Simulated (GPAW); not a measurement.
# Band structures of GeSe and SnSe

GeSe and SnSe in single layers of one structure, both from an LDA calculation by GPAW. They differ in one element alone, Ge and Sn, which stand in one column of the periodic table. Each panel has its zero at its own valence-band top.

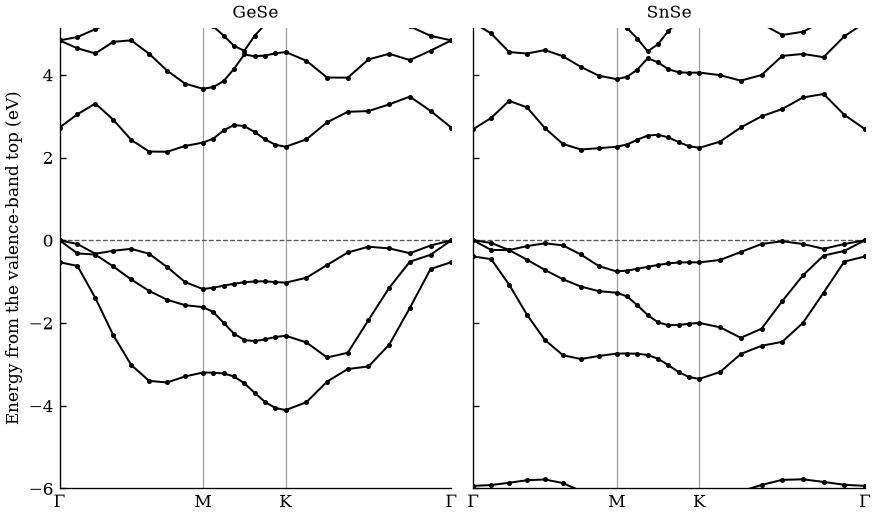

```
compound  a (Å)  gap on the path (eV)      kind  valence top                               conduction bottom
    GeSe   3.55                  2.14  indirect            Γ  between M and Γ (about 25 % of the way from M)
    SnSe   3.77                  2.19  indirect            Γ  between M and Γ (about 25 % of the way from M)
```

From GeSe to SnSe the gap rises, from 2.14 to 2.19 eV. Both gaps are indirect on this path. Spin–orbit coupling is left out, which matters most for the heaviest of them.

Measured cost of this study's runs, whether or not they are used above (GPAW, LDA, 2 atoms, cutoff 450 eV), all on 4 MPI ranks of Arm Neoverse V1, shared host:

| run | formula | k-mesh | wall time |
| --- | --- | --- | --- |
| SCF | GeSe | 12×12×1 | 6 s |
| bands | GeSe | – | 6.3 s |
| SCF | SnSe | 9×9×1 | 5.6 s |
| bands | SnSe | – | 7.9 s |

Each time is that of one step. Some steps read the files of earlier runs, which need not all be listed here.
